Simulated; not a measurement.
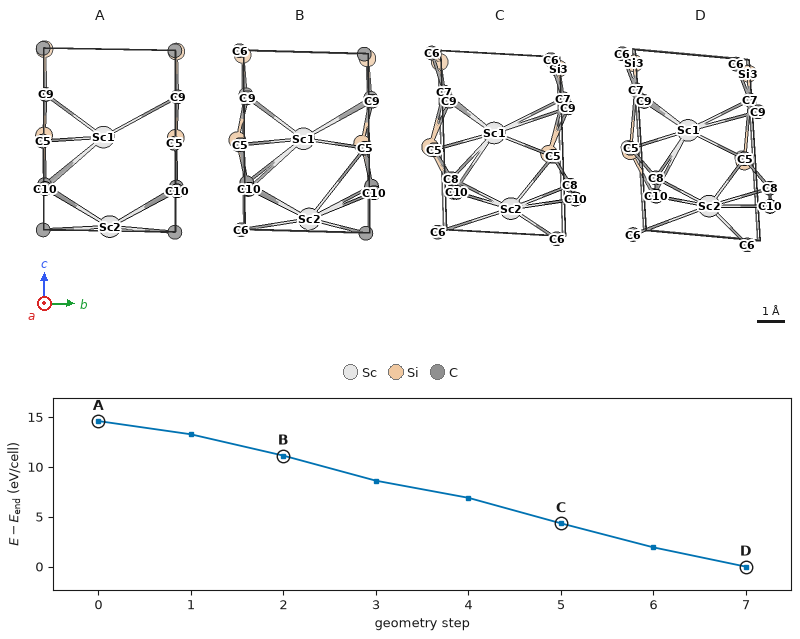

Frames of a relaxation of solid ScSiC3 (a generated structure, set up in P1) (coarse preliminary run), marked on the history of the run. The picture is a ball-and-stick view of the cell of the calculation, seen along the a axis.

Theory: DFT PBE, scalar-relativistic, plane waves, PAW. Settings: plane-wave cutoff 420 eV; k-point mesh 6 × 4 × 4; occupations gaussian; smearing width 0.2 eV; no spin polarisation; cell and atoms relaxed; force threshold 0.025 eV/Å; at most 60 steps.

> What happens along the run?

The run was cut off at its time limit before the relaxation converged, so the last structure is only a point on the way. After 7 geometry steps the energy has fallen by 14.605 eV per cell of the calculation. The largest force component goes from 3.7 to 4.1 eV/Å. Pressure: −0.11 GPa at the start and −0.46 GPa at the end. A Sc atom moves most relative to the cell: 1.13 Å along [−2 1 2]. Largest moves by element: Sc 1.13 Å, Si 0.85 Å, C 0.84 Å. Cell: a 4.081 → 4.202 Å (+3.0 %), b 5.044 → 4.384 Å (−13.1 %), c 6.951 → 6.932 Å (−0.3 %), α 91.0° → 98.7°, β 90.3° → 91.3°, γ 89.1° → 85.9°. Volume −12.0 %. Among the contacts that change: C–Sc 4.033 → 2.266 Å, C–C 2.071 → 3.329 Å, C–Sc 3.144 → 4.195 Å, C–Si 3.382 → 2.394 Å. New bonds form: C–C (1.85 → 1.47 Å), C–C (1.90 → 1.50 Å), C–C (1.91 → 1.35 Å), C–Sc (3.41 → 2.60 Å). Bonds break: C–Si (1.89 → 2.51 Å), C–Si (2.03 → 2.72 Å). Bond angles that change, for instance: C–Si–C 64.0° → 101.6°, C–Si–C 120.7° → 155.2°, Si–C–Si 177.5° → 143.6°. The space group stays P1 (No. 1). Cost: 3.7 min on 1 thread of Arm Neoverse V2 (shared host), peak memory 0.52 GiB. From step 0 to 2: a Sc atom moves most (0.38 Å), volume −7.3 %, energy −3.467 eV per cell of the calculation. From step 2 to 5: a Sc atom moves most (0.55 Å), volume −4.5 %, energy −6.788 eV per cell of the calculation. From step 5 to 7: a Si atom moves most (0.34 Å), volume −0.6 %, energy −4.349 eV per cell of the calculation.

```json
{"step": "0", "E − E(0), meV/atom": "0.00", "largest force component, eV/Å": "3.7467", "pressure, GPa": "-0.11", "volume, Å³/atom": "14.304"}
{"step": "1", "E − E(0), meV/atom": "-132.84", "largest force component, eV/Å": "3.1924", "pressure, GPa": "0.09", "volume, Å³/atom": "13.741"}
{"step": "2", "E − E(0), meV/atom": "-346.73", "largest force component, eV/Å": "4.1162", "pressure, GPa": "1.74", "volume, Å³/atom": "13.253"}
{"step": "3", "E − E(0), meV/atom": "-598.08", "largest force component, eV/Å": "6.2874", "pressure, GPa": "8.15", "volume, Å³/atom": "12.870"}
{"step": "4", "E − E(0), meV/atom": "-769.96", "largest force component, eV/Å": "10.7472", "pressure, GPa": "16.93", "volume, Å³/atom": "12.683"}
{"step": "5", "E − E(0), meV/atom": "-1025.58", "largest force component, eV/Å": "6.4542", "pressure, GPa": "12.71", "volume, Å³/atom": "12.660"}
{"step": "6", "E − E(0), meV/atom": "-1266.86", "largest force component, eV/Å": "5.5297", "pressure, GPa": "4.02", "volume, Å³/atom": "12.689"}
{"step": "7", "E − E(0), meV/atom": "-1460.53", "largest force component, eV/Å": "4.0955", "pressure, GPa": "-0.46", "volume, Å³/atom": "12.588"}
```
